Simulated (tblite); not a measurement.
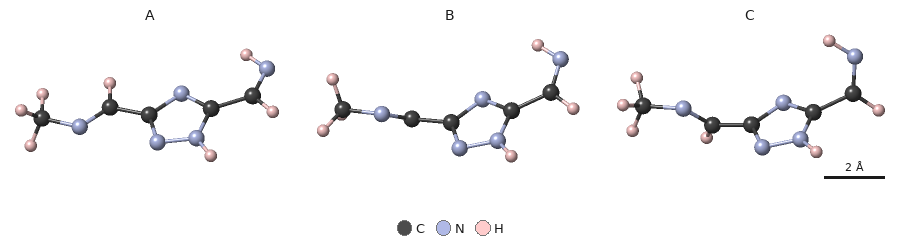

3 geometries from one relaxation of C$_{5}$H$_{7}$N$_{5}$, in shuffled order. The picture is a ball-and-stick view, seen at a tilt.

These are results of GFN2-xTB geometry optimisation, gas phase (tblite), not measurements. 

Question: Order the frames from highest to lowest energy.

Answer: C, B, A. They are steps 0, 101, 168, at +25.7 kcal/mol, +2.96 kcal/mol relative to the last. The atom that moves furthest after the best rigid fit is an H atom (2.04 Å). Largest moves by element: H 2.04 Å, N 1.00 Å, C 0.70 Å. Some distances before and after: C–N 1.381 → 1.326 Å, C–H 1.145 → 1.091 Å, C–N 1.362 → 1.318 Å, C–N 1.303 → 1.258 Å. Among the angles between lasting bonds that change: C–C–N 116.0° → 126.3°, C–C–H 123.7° → 113.8°, C–N–H 120.8° → 113.7°. Among other motions, torsion angles change about C–C by about 70°, C–C by about 70°, C–N by about 30°. The energy falls by 25.7 kcal/mol in 168 geometry steps.
